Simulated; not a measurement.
**C₂H₆OSi: density, localisation and related maps**

```yaml
atoms:
  - { symbol: C, position_ang: [-0.4276, 1.2418, -0.7712] }
  - { symbol: O, position_ang: [0.9091, 1.0646, -0.4294] }
  - { symbol: Si, position_ang: [1.7281, -0.1400, 0.3910] }
  - { symbol: C, position_ang: [0.3025, -1.3439, 0.7949] }
  - { symbol: H, position_ang: [-0.5284, 1.3510, -1.8755] }
  - { symbol: H, position_ang: [-1.0798, 0.3968, -0.4442] }
  - { symbol: H, position_ang: [-0.8194, 2.1788, -0.3129] }
  - { symbol: H, position_ang: [-0.2127, -1.7091, -0.1249] }
  - { symbol: H, position_ang: [-0.4764, -0.8613, 1.4318] }
  - { symbol: H, position_ang: [0.6874, -2.2300, 1.3435] }
```

Level of theory: RKS LDA/def2-SVP.

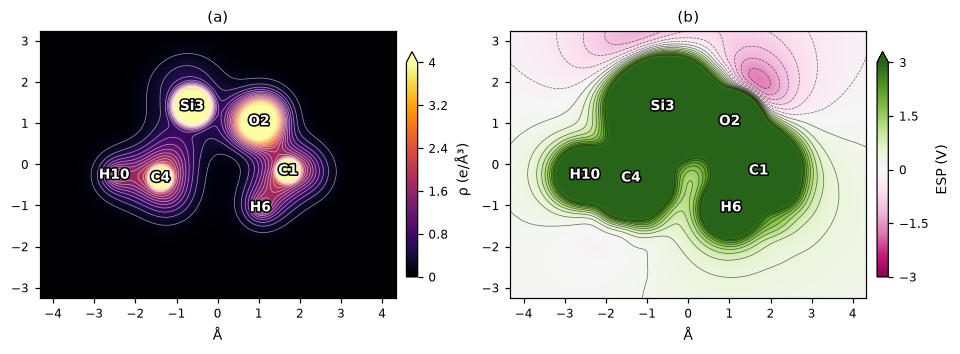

Figure 1. (a) electron density; (b) electrostatic potential on the plane of atoms O2, C1 and H6.

What does the map show?

Answer. Atoms in the plane: C, O, Si and H. C–O (1.39 Å): ρ is about 2.1 e/Å³ halfway, with its minimum of 1.8 e/Å³ about 0.5 Å from C. Si–O (1.67 Å): the density is about 1 e/Å³ at the midpoint. C–Si (1.91 Å): the density is about 0.9 e/Å³ at the midpoint. C–H (1.11 Å): ρ at the midpoint is about 1.8 e/Å³. In this plane, outside the dense part of the molecule, the potential is most negative (−1.7 V) near O2.

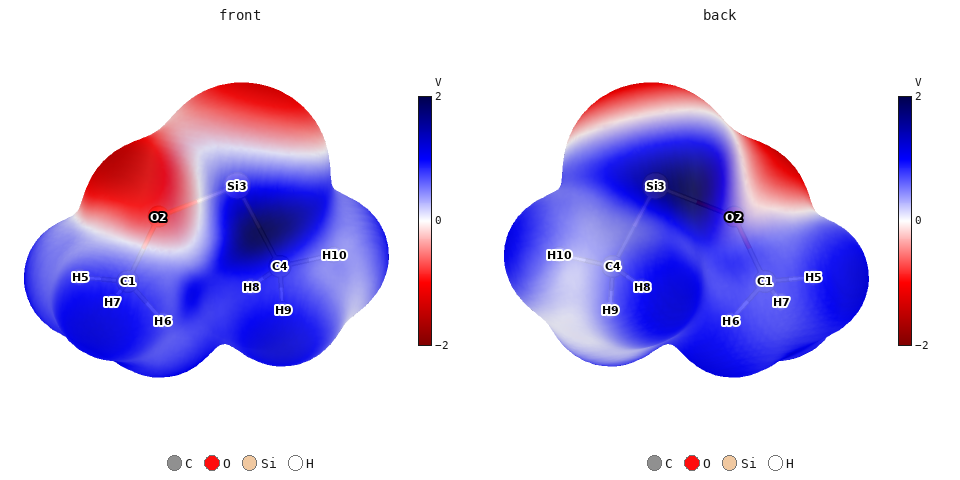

Figure 2. The electrostatic potential painted on the density surface at 0.004 e/bohr³, seen from the front and from behind; the colour scale runs from red (negative) to blue (positive).

Describe the electrostatic potential map.

Answer. The most negative region (about −1.5 V) lies over O2, the most positive (about +1.9 V) over Si3. O2 is a likely acceptor of a hydrogen bond.

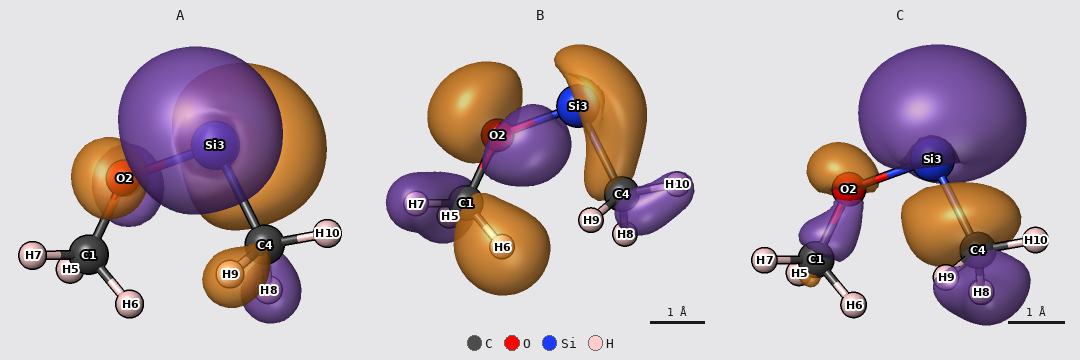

Figure 3. Three frontier orbitals at ±0.1 Å⁻³ᐟ² (orange and purple are the two phases), in no order.

Order the three orbitals by energy and name them.

Answer. B is the HOMO−1 (−7.09 eV). It lies mainly on O2 (about 50 %), Si3 (about 15 %), C1 (about 15 %) and H6 (about 10 %). C is the HOMO (−5.12 eV). It lies mainly on Si3 (about 65 %), C4 (about 20 %) and O2 (about 5 %). A is the LUMO (−2.42 eV). It lies mainly on Si3 (about 75 %) and O2 (about 10 %).

What is the HOMO–LUMO gap?

Answer. 2.70 eV between the orbital energies.

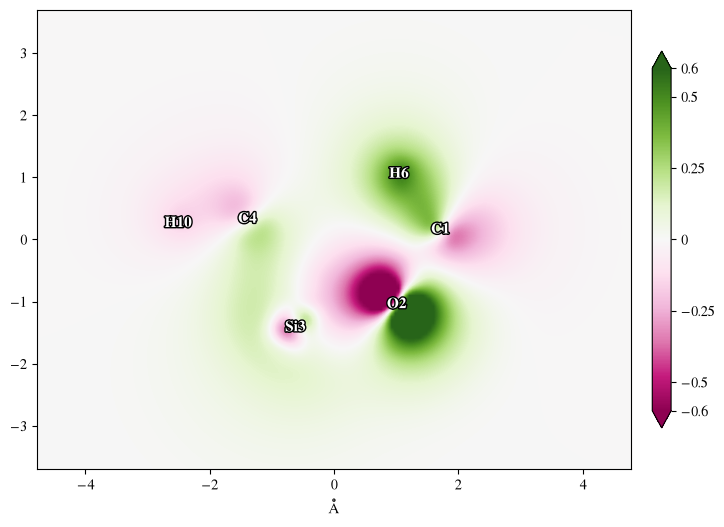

Figure 4. The HOMO−1 on the plane of atoms C1, O2 and Si3 (values in Å⁻³ᐟ²; the overall sign is arbitrary).

Where does this orbital lie, and at what energy?

Answer. By Hirshfeld shares it lies mainly on O2 (about 50 %), Si3 (about 15 %), C1 (about 15 %) and H6 (about 10 %). Its energy is −7.09 eV.

Run time: the LDA/def2-SVP relaxation behind this (10 atoms in its input) took 14 s of wall time on 2 threads of Intel Xeon Platinum 8581C (Emerald Rapids), with a peak memory of 0.14 GiB. Command: `dft run input.yaml --threads 2 --pin off --max-ram 3072MiB --backend cpu --events-out ev --progress --plain --runs-dir out`. The host was shared, so the time is rough. The program was a development build.
